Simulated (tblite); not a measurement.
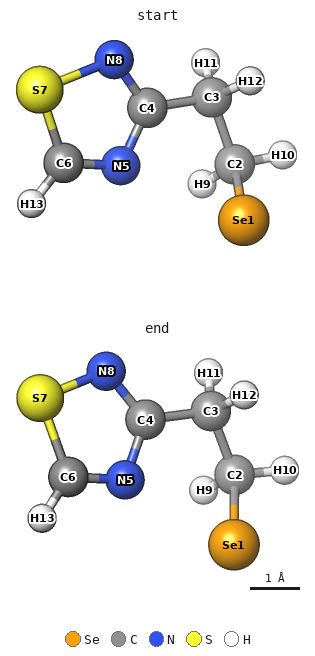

The structure of C$_{4}$H$_{5}$N$_{2}$SSe (multiplicity 2) before (top) and after (bottom) a relaxation, at one scale.

The picture is a ball-and-stick view, seen at a tilt.

All numbers below come from GFN2-xTB geometry optimisation, gas phase (tblite). 

What changed between the two?

Answer. The atom that moves furthest after the best rigid fit is Se1 (0.40 Å). By element the largest moves are Se 0.40 Å, H 0.33 Å, N 0.33 Å, S 0.31 Å, C 0.16 Å. Near-neighbour distances that change, for instance: S7–N8 1.802 → 1.632 Å, Se1–N5 2.775 → 2.613 Å, C6–S7 1.657 → 1.723 Å, N5–C6 1.338 → 1.292 Å. Bond angles that change, for instance: S7–C6–H13 116.7° → 124.1°, Se1–C2–H9 114.5° → 107.6°, C3–C2–H10 104.8° → 110.9°. Over 66 geometry steps the energy falls by 0.758 eV. Cost: 0.46 s on 1 thread of Arm Neoverse V1, with other jobs on the host.
